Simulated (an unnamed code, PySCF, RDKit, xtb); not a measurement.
**Which structure has the formula C2H3Zn?**

Given the formula C2H3Zn (odd number of electrons) and nothing else, which arrangement of the atoms is the most stable in the gas at 600 K, and what are its properties?

Plan: many cheap relaxations first (GFN2-xTB), then density-functional screening, relaxation at PBE0-D3(BJ)/def2-SVP, vibrations and a final energy. The numbers are computed, not measured.

6 further runs of the same task are left out: 6 set aside as unsound or not needed.

### Step 1. Drawing up candidates

All bonding patterns within simple valence rules are listed by program: one Lewis structure each, at most two rings and one unusual centre or charged pair. O–O, O–halogen and N–halogen bonds and N–N–N chains are not drawn. That gives 7 candidates.

```
label           SMILES     spin
 c002    [CH][CH2][Zn]  doublet
 c083  [CH]1[CH2][Zn]1  doublet
 c313       C=[CH][Zn]  doublet
 c397         C[C][Zn]  doublet
 c753    [CH][Zn][CH2]  doublet
 c766   [CH]=[CH][ZnH]  doublet
 c963       C=[C][ZnH]  doublet
```

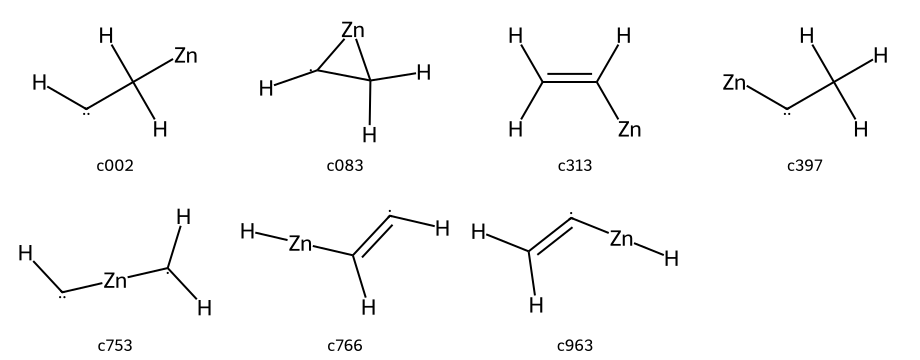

Structural formulas of the candidates.

Candidates are built by distance geometry, with a force field where one applies, in up to four conformers (letters a to d). 16 starts with atoms placed at random are added, to find patterns that the rules miss.

### Step 2. Cheap relaxation of all starts

All 23 starts are relaxed the same way. One of them, c083a (enumerated, embedded by distance geometry and UFF), in full:

Contents of start.xyz:

```xyz
6
c083a
C     -0.560823     0.631425    -0.563599
C     -0.039480    -0.478776    -1.463186
Zn     2.475822     0.847022    -1.044367
H      0.292307     1.068952    -0.011356
H      0.538889    -0.065332    -2.327802
H     -0.911532    -1.052023    -1.866675
```

On the command line:

```bash
$ xtb start.xyz --gfn 2 --opt --uhf 1
```

Output, shortened:

```text
* xtb version 6.7.1
[...]
          :  # basis functions                  15          :
[...]
          :  # electrons                        13          :
[...]
          :  Hamiltonian                  GFN2-xTB          :
[...]
          :  net charge                          0          :
          :  unpaired electrons                  1          :
[...]
   *** convergence criteria satisfied after 49 iterations ***
[...]
   *** GEOMETRY OPTIMIZATION CONVERGED AFTER 10 ITERATIONS ***
[...]
   *** convergence criteria satisfied after 3 iterations ***
[...]
         ::                     SUMMARY                     ::
         :::::::::::::::::::::::::::::::::::::::::::::::::::::
         :: total energy              -6.204921854028 Eh    ::
         :: gradient norm              0.000526563895 Eh/a0 ::
         :: HOMO-LUMO gap              3.212998851107 eV    ::
         ::.................................................::
         :: SCC energy                -6.314038685084 Eh    ::
         :: -> isotropic ES            0.009234861612 Eh    ::
         :: -> anisotropic ES          0.002371659572 Eh    ::
         :: -> anisotropic XC          0.006125648169 Eh    ::
         :: -> dispersion             -0.003140183576 Eh    ::
         :: repulsion energy           0.109116831056 Eh    ::
         :: add. restraining           0.000000000000 Eh    ::
         :: total charge              -0.000000000000 e     ::
         :::::::::::::::::::::::::::::::::::::::::::::::::::::
[...]
         7        1.0000           -0.2989096              -8.1337 (HOMO)
         8                         -0.1808341              -4.9207 (LUMO)
[...]
     #   Z          covCN         q      C6AA      α(0)
     1   6          2.031    -0.155    35.400     9.609
     2   6          2.834    -0.077    29.919     8.963
     3  30          0.292     0.138   341.363    44.537
     4   1          1.086     0.042     2.406     2.422
     5   1          0.923     0.014     2.819     2.626
     6   1          0.925     0.037     2.484     2.465
[...]
     #   Z sym  total        # sym  WBO       # sym  WBO       # sym  WBO
 ---------------------------------------------------------------------------
     1   6      3.390 --     2      2.073     4      0.855     3      0.399
     2   6      3.987 --     1      2.073     6      0.950     5      0.899
     3  30      0.644 --     1      0.399     4      0.123
     4   1      0.998 --     1      0.855     3      0.123
     5   1      0.995 --     2      0.899
     6   1      0.998 --     2      0.950
 ---------------------------------------------------------------------------
[...]
molecular dipole:
                 x           y           z       tot (Debye)
 q only:        0.696       0.218      -0.021
   full:        0.521       0.085      -0.247       1.482
molecular quadrupole (traceless):
[...]
          | TOTAL ENERGY               -6.204921854028 Eh   |
          | GRADIENT NORM               0.000526563895 Eh/α |
          | HOMO-LUMO GAP               3.212998851107 eV   |
           -------------------------------------------------
[...]
```

### Step 3. What the search left

23 of the 23 relaxations converged; 12 ended on a minimum already found. 11 distinct structures remain:

```
label             start          SMILES after     spin  energy (kcal/mol)           note
 c371  random and drawn            C=[CH][Zn]  doublet                0.0               
 c574            random      [CH][CH].[ZnH] ‡  doublet               20.6  loosely bound
 c779            random      [CH][CH].[ZnH] ‡  doublet               21.3     fell apart
 c384            random            C=[C][ZnH]  doublet               23.5               
c002a  drawn and random      [CH][CH2].[Zn] ‡  doublet               25.2  loosely bound
 c132            random      [CH][CH2].[Zn] ‡  doublet               26.2  loosely bound
c083a             drawn      [CH][CH2].[Zn] ‡  doublet               27.3  loosely bound
 c663            random       [CH][C][ZnH2] ‡  doublet               36.7               
c397a             drawn              C[C][Zn]  doublet               37.0               
c963a  drawn and random  [CH][C][Zn].[H][H] ‡  doublet               38.4     fell apart
 c668            random        [C][Zn][CH3] ‡  doublet              123.0
```

‡ marks the bonded skeleton alone, with all bonds drawn single: no Lewis structure was assigned that passes a check against the bond lengths.

GFN2-xTB has no spin polarisation, so it can't rank spin states and is rough for open shells.

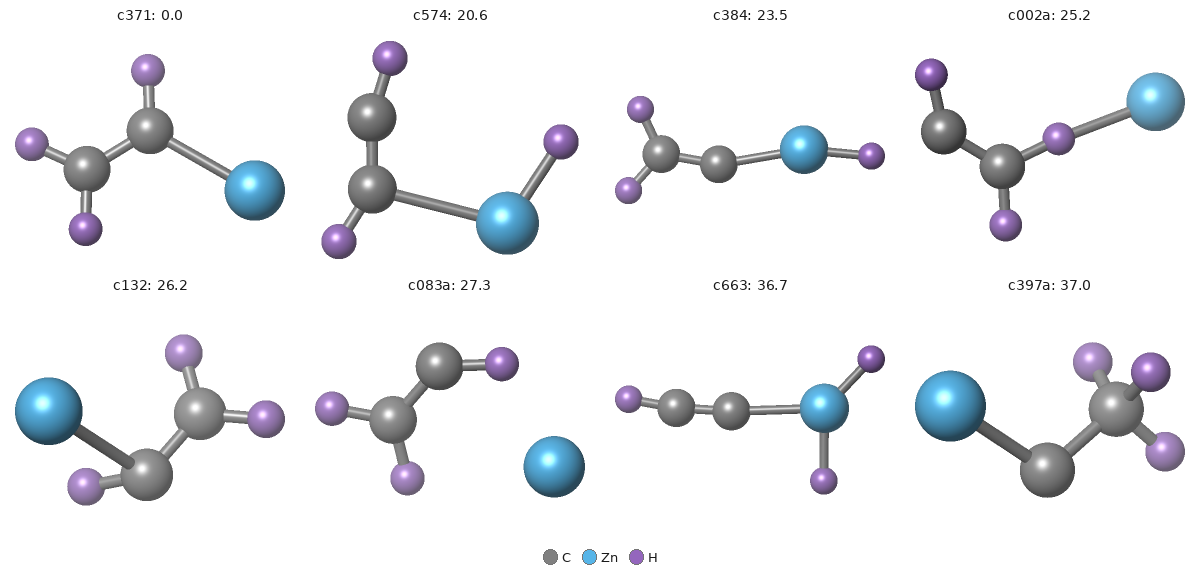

The 8 lowest minima that did not fall apart, with their GFN2-xTB energies in kcal/mol.

### Step 4. Screening with a density functional

A choice of the minima (the low ones first, few conformers of a pattern, up to a cap) and the lowest that fell apart get a single point at r2SCAN-D4/def2-SVP on the tight-binding geometry, and one at HF/STO-3G for comparison. The first, c371:

Contents of input.yaml:

```yaml
crystal:
  periodic: [false, false, false]
  atoms:
    - {symbol: C, position_ang: [0.483004, -0.919281, 0.077275]}
    - {symbol: C, position_ang: [0.449802, 0.339741, 0.459231]}
    - {symbol: Zn, position_ang: [2.341527, 1.363888, 0.749865]}
    - {symbol: H, position_ang: [1.409186, -1.454553, -0.093353]}
    - {symbol: H, position_ang: [-0.412729, -1.513902, -0.093909]}
    - {symbol: H, position_ang: [-0.510480, 0.823936, 0.615880]}
basis:
  gaussian:
    orbitals: def2-SVP
magnetization:
  spin_polarized: true
  initial_magnetization: 1
hamiltonian:
  xc: {name: r2SCAN}
  dispersion: d4
scf:
  lower_state_search: off
```

On the command line:

```bash
$ dft run input.yaml --threads 1 --pin off --max-ram 2610MiB --events-out events.jsonl --progress --plain --runs-dir runs
```

Output, shortened:

```text
Warning: RAYON_NUM_THREADS=1 ignored (pool sized by the plan → 1); use --threads N
Functional definition: r2SCAN
  name "r2SCAN"
[...]
848 factors; their error is unknown
[...]
mean field -50529.91755008 eV, -1856.9402195572 hartree, gradient 5.0e-6 eV, S^2 0.762487; 0 other end points of the search recorded, 0 dependent functions left out
reference -50529.91756969 eV, -1856.9402202779 hartree; 23, 22 occupied and 51, 52 virtual orbitals, 848 factors
Total energy: -50529.94367227 eV, -1856.9411795301 hartree
Checks for a lower state left out: stability, starts, cluster_reference, orbital_swaps, neighbouring_geometries, increment
```

Run time: 3.6 s. Hardware: 1 thread of Arm Neoverse V2, shared host.

Relative energies in kcal/mol, each column from its lowest structure that stays in one piece:

```
label            SMILES     spin  GFN2-xTB  HF/STO-3G  r2SCAN-D4/def2-SVP
 c371        C=[CH][Zn]  doublet       0.0        0.0                 0.0
 c384        C=[C][ZnH]  doublet      23.5       40.6                14.5
c002a  [CH][CH2].[Zn] ‡  doublet      25.2       69.1                32.2
 c574  [CH][CH].[ZnH] ‡  doublet      20.6       61.0                42.2
 c779  [CH][CH].[ZnH] ‡  doublet      21.3       67.0                46.5
```

‡ marks the bonded skeleton alone, with all bonds drawn single: no Lewis structure was assigned that passes a check against the bond lengths.

### Step 5. Relaxing the best candidates

3 candidates are relaxed at PBE0-D3(BJ)/def2-SVP (chosen among the lowest in one piece). The first, c371:

input.yaml: that of step 4 with these lines changed.

```diff
@@ -1 +1,4 @@
+basis:
+  gaussian:
+    orbitals: def2-SVP
 crystal:
@@ -9,5 +12,2 @@
     - {symbol: H, position_ang: [-0.510480, 0.823936, 0.615880]}
-basis:
-  gaussian:
-    orbitals: def2-SVP
 magnetization:
@@ -16,5 +16,5 @@
 hamiltonian:
-  xc: {name: r2SCAN}
-  dispersion: d4
-scf:
-  lower_state_search: off
+  xc: pbe0
+  dispersion: d3bj
+relax:
+  f_tol: 0.003
```

On the command line:

```bash
$ dft run input.yaml --threads 1 --pin off --max-ram 2610MiB --events-out events.jsonl --progress --plain --runs-dir runs
```

Output, shortened:

```text
Warning: RAYON_NUM_THREADS=1 ignored (pool sized by the plan → 1); use --threads N
[...]
Functional definition: PBE0
  name "PBE0"
[...]
802 factors; integrals over basis functions are off by at most 4.6e-4 eV
[...]
mean field -50522.36264662 eV, -1856.6625819759 hartree, gradient 2.2e-5 eV, S^2 0.759071; 0 other end points of the search recorded, 0 dependent functions left out
[...]
reference -50522.36267885 eV, -1856.6625831604 hartree; 23, 22 occupied and 51, 52 virtual orbitals, 802 factors
relax step   1: F+E_penalty+E_count = -50522.45764622 eV  Δ(F+E_penalty+E_count) = +0.000e0 eV  max|allowed force component| = 1.158e0 eV/Å  Δτ_max = 0.0000 Å  (36 SCF iters, accepted)
[...]
relax step   6: F+E_penalty+E_count = -50522.58626804 eV  Δ(F+E_penalty+E_count) = -2.643e-3 eV  max|allowed force component| = 1.331e-2 eV/Å  Δτ_max = 0.0129 Å  (41 SCF iters, accepted)
[...]
802 factors; integrals over basis functions are off by at most 5.0e-4 eV
[...]
mean field -50522.49730999 eV, -1856.6675307633 hartree, gradient 7.4e-5 eV, S^2 0.756058; 1 other end points of the search recorded, 0 dependent functions left out
[...]
reference -50522.49734295 eV, -1856.6675319746 hartree; 23, 22 occupied and 51, 52 virtual orbitals, 802 factors
Total energy: -50522.58631245 eV, -1856.6708015436 hartree
Atom 0 at     0.498887    -0.934425     0.072837 Å, force    -0.000398    -0.002814    -0.000989 eV/Å
Atom 1 at     0.516930     0.344258     0.459883 Å, force     0.001003    -0.000049     0.000059 eV/Å
Atom 2 at     2.211420     1.375412     0.754834 Å, force    -0.000694     0.001191     0.000473 eV/Å
Atom 3 at     1.414383    -1.511388    -0.111086 Å, force    -0.000977     0.000669     0.000089 eV/Å
Atom 4 at    -0.437203    -1.488680    -0.085645 Å, force     0.000194     0.000108     0.000267 eV/Å
Atom 5 at    -0.444107     0.854652     0.624166 Å, force     0.000872     0.000896     0.000100 eV/Å
Dipole moment:     0.099403     0.075484     0.021817 e Å
```

Run time: 32 s. Hardware: 1 thread of Arm Neoverse V2, shared host.

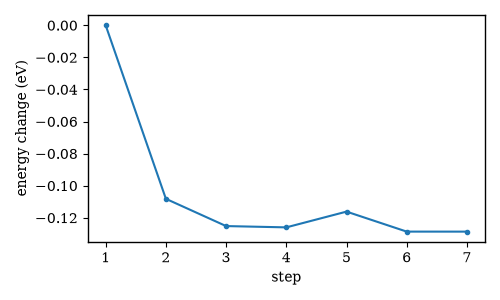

Energy along the run, all evaluated steps.

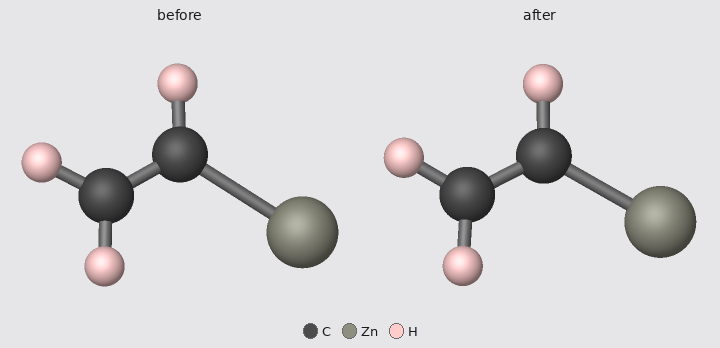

Before and after, at one scale.

After the run. Bond lengths: C1–C2 1.336 Å, C2–Zn3 2.005 Å, C1–H4 1.098 Å, C1–H5 1.099 Å, C2–H6 1.100 Å. Angles: C1–C2–Zn3 123.1°, C1–C2–H6 118.4°, Zn3–C2–H6 118.5°, C2–C1–H4 122.7°, C2–C1–H5 122.4°, H4–C1–H5 114.9°.

### Step 6. The relaxed candidates

```
label     spin  r2SCAN-D4/def2-SVP (kcal/mol)  PBE0-D3(BJ)/def2-SVP, relaxed (kcal/mol)  time                           note
 c371  doublet                            0.0                                       0.0  32 s                               
 c384  doublet                           14.5                                      20.4  42 s                               
c002a  doublet                           32.2                                      26.8  37 s  fell apart ([CH][CH2].[Zn] ‡)
```

‡ marks the bonded skeleton alone, with all bonds drawn single: no Lewis structure was assigned that passes a check against the bond lengths.

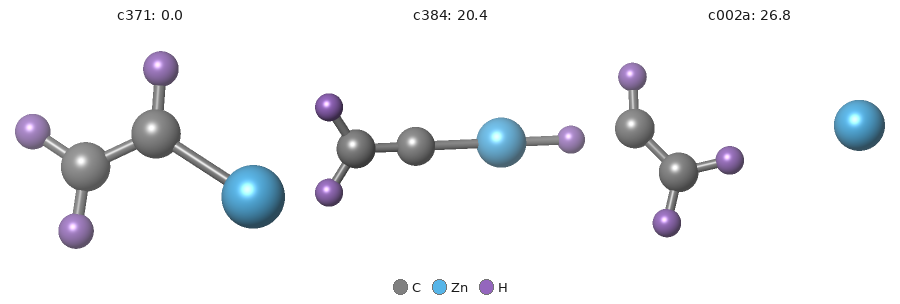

The relaxed structures, with energies at PBE0-D3(BJ)/def2-SVP in kcal/mol.

### Step 7. Are they minima? Harmonic frequencies

The lowest few in one piece go on as finalists (c002a drops out). Harmonic vibrations at PBE0-D3(BJ)/def2-SVP test each finalist and give the zero-point energy and the thermal terms. The first, c371:

Contents of input.yaml:

```yaml
crystal:
  periodic: [false, false, false]
  atoms:
    - {symbol: C, position_ang: [0.498887, -0.934425, 0.072837]}
    - {symbol: C, position_ang: [0.516930, 0.344258, 0.459883]}
    - {symbol: Zn, position_ang: [2.211420, 1.375412, 0.754834]}
    - {symbol: H, position_ang: [1.414383, -1.511388, -0.111086]}
    - {symbol: H, position_ang: [-0.437203, -1.488680, -0.085645]}
    - {symbol: H, position_ang: [-0.444107, 0.854652, 0.624166]}
basis:
  gaussian: {orbitals: def2-SVP}
magnetization: {spin_polarized: true, initial_magnetization: 1}
hamiltonian: {xc: pbe0, dispersion: d3bj}
scf: {lower_state_search: "off"}
phonons: {}
```

On the command line:

```bash
$ dft run input.yaml --threads 1 --pin off --max-ram 2610MiB --events-out events.jsonl --progress --plain --runs-dir runs
```

Output, shortened:

```text
Warning: RAYON_NUM_THREADS=1 ignored (pool sized by the plan → 1); use --threads N
[... 2 set-up lines as earlier in the session ...]
[...]
806 factors; integrals over basis functions are off by at most 4.7e-4 eV
[...]
mean field -50522.49731637 eV, -1856.6675309978 hartree, gradient 5.1e-6 eV, S^2 0.756058; 0 other end points of the search recorded, 0 dependent functions left out
[...]
reference -50522.49734934 eV, -1856.6675322097 hartree; 23, 22 occupied and 51, 52 virtual orbitals, 806 factors
[...]
806 factors; integrals over basis functions are off by at most 4.7e-4 eV
mean field -50522.49714789 eV, -1856.6675248064 hartree, gradient 3.0e-6 eV, S^2 0.756064; 0 other end points of the search recorded, 0 dependent functions left out
[...]
reference -50522.49718086 eV, -1856.6675260181 hartree; 23, 22 occupied and 51, 52 virtual orbitals, 806 factors
[...]
806 factors; integrals over basis functions are off by at most 4.7e-4 eV
[...]
reference -50522.49733830 eV, -1856.6675318037 hartree; 23, 22 occupied and 51, 52 virtual orbitals, 806 factors
Total energy: -50522.58631885 eV, -1856.6708017786 hartree
Atom 0 at     0.498887    -0.934425     0.072837 Å, force    -0.000383    -0.002709    -0.000961 eV/Å
Atom 1 at     0.516930     0.344258     0.459883 Å, force     0.001007    -0.000175     0.000025 eV/Å
Atom 2 at     2.211420     1.375412     0.754834 Å, force    -0.000688     0.001198     0.000474 eV/Å
Atom 3 at     1.414383    -1.511388    -0.111086 Å, force    -0.000992     0.000670     0.000090 eV/Å
Atom 4 at    -0.437203    -1.488680    -0.085645 Å, force     0.000195     0.000111     0.000270 eV/Å
Atom 5 at    -0.444107     0.854652     0.624166 Å, force     0.000862     0.000904     0.000101 eV/Å
Dipole moment:     0.099400     0.075489     0.021819 e Å
Vibrations: 199.10 378.68 456.33 954.70 968.95 1030.61 1211.92 1407.64 1655.74 3104.49 3136.36 3193.31 cm⁻¹, zero-point energy 1.097125 eV
Checks for a lower state left out: stability, starts, cluster_reference, orbital_swaps, neighbouring_geometries, increment
```

It took 77 s on 1 thread of Arm Neoverse V2, shared host.

### Step 8. Zero-point energy and free-energy terms

At 600 K and 1 atm, ideal gas, rigid rotor and harmonic oscillator:

```
label      SMILES     spin  point group  lowest mode (cm⁻¹)  zero-point (kcal/mol)  G − E (kcal/mol)
 c371  C=[CH][Zn]  doublet           Cs                 199                   25.3             -14.7
 c384  C=[C][ZnH]  doublet          C2v                  74                   21.0             -19.7
```

### Step 9. Energies at the top level

Single points at CCSD(T)/def2-SVP + MP2/def2-TZVPP - MP2/def2-SVP on the refined geometries decide the order.

c371, CCSD(T)/def2-SVP:

input.yaml: that of step 7 with these lines changed.

```diff
@@ -12,4 +12,3 @@
 magnetization: {spin_polarized: true, initial_magnetization: 1}
-hamiltonian: {xc: pbe0, dispersion: d3bj}
-scf: {lower_state_search: "off"}
-phonons: {}
+scf: {omitted_lower_state_checks: [cluster_reference]}
+correlation: {method: ccsd_t, frozen_orbitals: {Zn: 5, H: 0, C: 1}}
```

On the command line:

```bash
$ dft run input.yaml --threads 1 --pin off --max-ram 2610MiB --events-out events.jsonl --progress --plain --runs-dir runs
```

Output, shortened:

```text
Warning: RAYON_NUM_THREADS=1 ignored (pool sized by the plan → 1); use --threads N
Functional definition: HF
  name "HF"
[...]
745 factors; integrals over basis functions are off by at most 1.4e-3 eV
[...]
mean field -50474.76960012 eV, -1854.9135697767 hartree, gradient 2.2e-6 eV, S^2 0.865074; 3 other end points of the search recorded, 0 dependent functions left out
7 core orbitals not correlated: weight in the atoms' cores, before any rotation towards them, 1.000 or more for the frozen orbitals, at most 0.000 for the correlated occupied ones
reference -50474.76960012 eV, -1854.9135697767 hartree; 16, 15 occupied and 51, 52 virtual orbitals, 745 factors
second order -16.65068203 eV of doubles, -0.00000000 eV of singles
cycle   1  -16.04987871 eV  change    6.0e-1 eV  update   1.1e-1
[...]
cycle  13  -16.81012965 eV  change   -7.8e-6 eV  update   6.7e-6
perturbative correction -0.58001845 eV, -0.0213152848 hartree
Total energy: -50492.15974822 eV, -1855.5526459319 hartree
Checks for a lower state left out: cluster_reference
```

Wall time 21 s (1 thread of Arm Neoverse V2, shared host).

### Step 10. c371 at MP2/def2-TZVPP

input.yaml: that of step 9 with these lines changed.

```diff
@@ -10,5 +10,9 @@
 basis:
-  gaussian: {orbitals: def2-SVP}
-magnetization: {spin_polarized: true, initial_magnetization: 1}
-scf: {omitted_lower_state_checks: [cluster_reference]}
-correlation: {method: ccsd_t, frozen_orbitals: {Zn: 5, H: 0, C: 1}}
+  gaussian:
+    orbitals: def2-TZVPP
+magnetization:
+  spin_polarized: true
+  initial_magnetization: 1
+correlation:
+  method: mp2
+  frozen_orbitals: {Zn: 5, H: 0, C: 1}
```

On the command line:

```bash
$ dft run input.yaml --threads 1 --pin off --max-ram 2610MiB --events-out events.jsonl --progress --plain --runs-dir runs
```

Output, shortened:

```text
Warning: RAYON_NUM_THREADS=1 ignored (pool sized by the plan → 1); use --threads N
[... 2 set-up lines as earlier in the session ...]
[...]
1062 factors; integrals over basis functions are off by at most 1.1e-3 eV
[...]
mean field -50483.88250212 eV, -1855.2484627484 hartree, gradient 2.5e-6 eV, S^2 0.838094; 3 other end points of the search recorded, 0 dependent functions left out
7 core orbitals not correlated: weight in the atoms' cores, before any rotation towards them, 1.000 or more for the frozen orbitals, at most 0.000 for the correlated occupied ones
reference -50483.88250212 eV, -1855.2484627484 hartree; 16, 15 occupied and 145, 146 virtual orbitals, 1062 factors
second order -30.88149494 eV of doubles, -0.00000000 eV of singles
Total energy: -50514.76399706 eV, -1856.3833367553 hartree
```

It took 13 s on 1 thread of Arm Neoverse V2, shared host.

### Step 11. c384 at CCSD(T)/def2-SVP

Contents of input.yaml:

```yaml
crystal:
  periodic: [false, false, false]
  atoms:
    - {symbol: C, position_ang: [0.055483, -1.559812, -0.704799]}
    - {symbol: C, position_ang: [-0.459041, -0.412835, -0.329076]}
    - {symbol: Zn, position_ang: [-1.197844, 1.231000, 0.210976]}
    - {symbol: H, position_ang: [-0.088765, -2.492325, -0.131991]}
    - {symbol: H, position_ang: [0.666371, -1.666755, -1.617968]}
    - {symbol: H, position_ang: [-1.800135, 2.571618, 0.650927]}
basis:
  gaussian:
    orbitals: def2-SVP
magnetization:
  spin_polarized: true
  initial_magnetization: 1
correlation:
  method: ccsd_t
  frozen_orbitals: {Zn: 5, H: 0, C: 1}
scf:
  omitted_lower_state_checks: [cluster_reference]
```

On the command line:

```bash
$ dft run input.yaml --threads 1 --pin off --max-ram 2610MiB --events-out events.jsonl --progress --plain --runs-dir runs
```

Output, shortened:

```text
Warning: RAYON_NUM_THREADS=1 ignored (pool sized by the plan → 1); use --threads N
[... 2 set-up lines as earlier in the session ...]
[...]
745 factors; integrals over basis functions are off by at most 1.2e-3 eV
[...]
mean field -50474.07070246 eV, -1854.8878857616 hartree, gradient 6.3e-6 eV, S^2 0.955959; 1 other end points of the search recorded, 0 dependent functions left out
7 core orbitals not correlated: weight in the atoms' cores, before any rotation towards them, 1.000 or more for the frozen orbitals, at most 0.000 for the correlated occupied ones
reference -50474.07070246 eV, -1854.8878857616 hartree; 16, 15 occupied and 51, 52 virtual orbitals, 745 factors
second order -16.34007632 eV of doubles, -0.00000000 eV of singles
cycle   1  -15.77271699 eV  change    5.7e-1 eV  update   1.2e-1
[...]
cycle  13  -16.64930792 eV  change   -1.3e-5 eV  update   1.2e-5
perturbative correction -0.56122605 eV, -0.0206246768 hartree
Total energy: -50491.28123643 eV, -1855.5203612190 hartree
Checks for a lower state left out: cluster_reference
```

Run time: 21 s. Hardware: 1 thread of Arm Neoverse V2, shared host.

(Part 1 of 2 ends here.)
